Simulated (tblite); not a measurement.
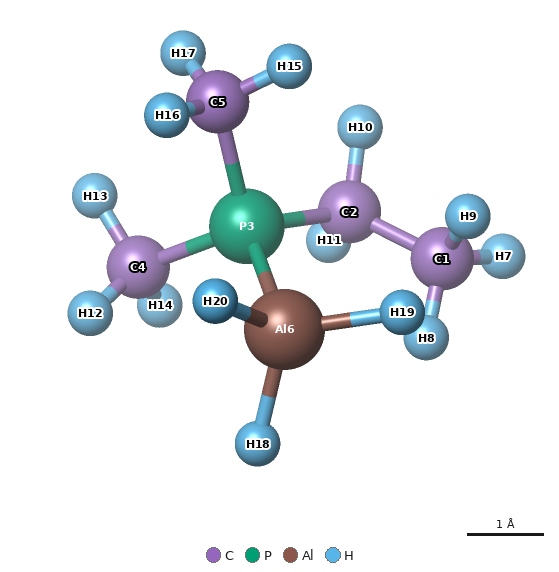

This is the input geometry for a relaxation of C$_{4}$H$_{14}$AlP. Style: ball-and-stick. Shown from a free direction.

Computed with GFN2-xTB geometry optimisation, gas phase (tblite).

```xyz
20

C     1.1374    1.9207   -0.0996
C    -0.3037    1.5147    0.0729
P    -0.3467   -0.3075    0.0076
C    -1.7655   -0.7117   -1.0504
C    -0.7024   -0.9380    1.6881
Al    1.5884   -1.2499   -0.6581
H     1.1384    3.0424   -0.1634
H     1.5253    1.5021   -1.0338
H     1.7674    1.5873    0.7541
H    -0.6503    1.7690    1.1126
H    -1.0102    1.9706   -0.6284
H    -1.5457   -1.6730   -1.5379
H    -2.6328   -0.8819   -0.3455
H    -2.0286    0.1031   -1.7500
H     0.0020   -0.4591    2.4022
H    -0.5157   -2.0355    1.6603
H    -1.7345   -0.6846    1.9743
H     1.6208   -1.3720   -2.2468
H     2.7635   -0.3325   -0.0691
H     1.6880   -2.7533   -0.0919
```

**What does the optimiser find from here?**

The largest move after the best rigid fit is that of H12, 1.14 Å. By element the largest moves are H 1.14 Å, Al 0.42 Å, C 0.40 Å, P 0.23 Å. Near-neighbour distances that change, for instance: P3–Al6 2.253 → 2.493 Å, Al6–H20 1.610 → 1.568 Å, C1–H7 1.124 → 1.088 Å, C2–H10 1.125 → 1.095 Å. Among the angles between lasting bonds that change: C4–P3–Al6 113.9° → 130.9°, H18–Al6–H20 106.1° → 119.3°, P3–Al6–H18 110.1° → 98.5°. Among other motions, groups turn about P3–Al6 by about 45°, P3–C4 by about 40°, C2–P3 by about 40°. After 214 geometry steps the energy has fallen by 89.9 kJ/mol. The run took 1.4 s on 1 thread of Intel(R) Xeon(R) 6975P-C (shared host).

Step by step:

```json
{"step": "0", "E − E(0), kJ/mol": "0.00"}
{"step": "1", "E − E(0), kJ/mol": "-30.36"}
{"step": "2", "E − E(0), kJ/mol": "-51.36"}
{"step": "3", "E − E(0), kJ/mol": "-61.24"}
{"step": "4", "E − E(0), kJ/mol": "-66.39"}
{"step": "5", "E − E(0), kJ/mol": "-68.06"}
{"step": "6", "E − E(0), kJ/mol": "-69.32"}
{"step": "7", "E − E(0), kJ/mol": "-70.34"}
{"step": "8", "E − E(0), kJ/mol": "-71.18"}
{"step": "9", "E − E(0), kJ/mol": "-71.83"}
{"step": "10", "E − E(0), kJ/mol": "-72.34"}
{"step": "21", "E − E(0), kJ/mol": "-77.27"}
{"step": "31", "E − E(0), kJ/mol": "-79.74"}
{"step": "42", "E − E(0), kJ/mol": "-82.72"}
{"step": "53", "E − E(0), kJ/mol": "-83.60"}
{"step": "64", "E − E(0), kJ/mol": "-84.00"}
{"step": "74", "E − E(0), kJ/mol": "-84.94"}
{"step": "85", "E − E(0), kJ/mol": "-86.23"}
{"step": "96", "E − E(0), kJ/mol": "-86.99"}
{"step": "107", "E − E(0), kJ/mol": "-87.62"}
{"step": "117", "E − E(0), kJ/mol": "-88.30"}
{"step": "128", "E − E(0), kJ/mol": "-88.86"}
{"step": "139", "E − E(0), kJ/mol": "-89.17"}
{"step": "150", "E − E(0), kJ/mol": "-89.35"}
{"step": "160", "E − E(0), kJ/mol": "-89.45"}
{"step": "171", "E − E(0), kJ/mol": "-89.57"}
{"step": "182", "E − E(0), kJ/mol": "-89.69"}
{"step": "193", "E − E(0), kJ/mol": "-89.83"}
{"step": "203", "E − E(0), kJ/mol": "-89.88"}
{"step": "214", "E − E(0), kJ/mol": "-89.95"}
```

The structure at the end:

```xyz
20

C     1.0425    1.9127    0.1766
C    -0.3243    1.3813   -0.2349
P    -0.3217   -0.4591   -0.1692
C    -2.0149   -0.8499   -0.7718
C    -0.4979   -0.7929    1.6226
Al    1.9088   -1.2819   -0.9207
H     1.0947    2.9918    0.0447
H     1.8137    1.4430   -0.4373
H     1.2502    1.6829    1.2193
H    -1.1194    1.7843    0.4010
H    -0.5358    1.6643   -1.2701
H    -2.2003   -1.9141   -0.6376
H    -2.7625   -0.2768   -0.2253
H    -2.0787   -0.6179   -1.8329
H     0.4479   -0.5733    2.1141
H    -0.7145   -1.8514    1.7576
H    -1.2961   -0.1957    2.0624
H     2.0894   -0.3496   -2.1750
H     2.6681   -0.8944    0.4065
H     1.5457   -2.7923   -1.1330
```

After the run, drawn alike:

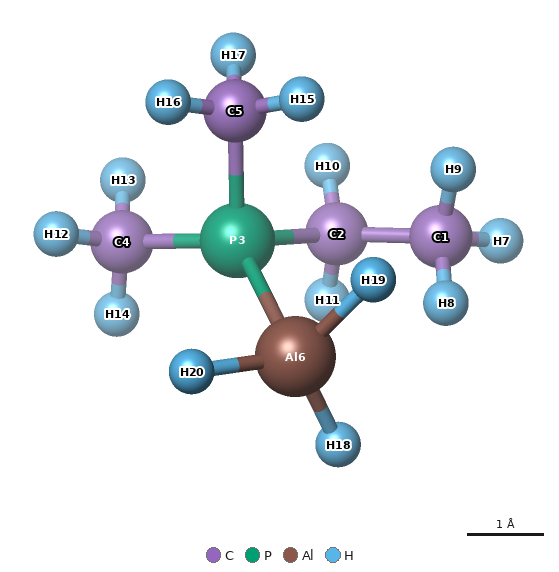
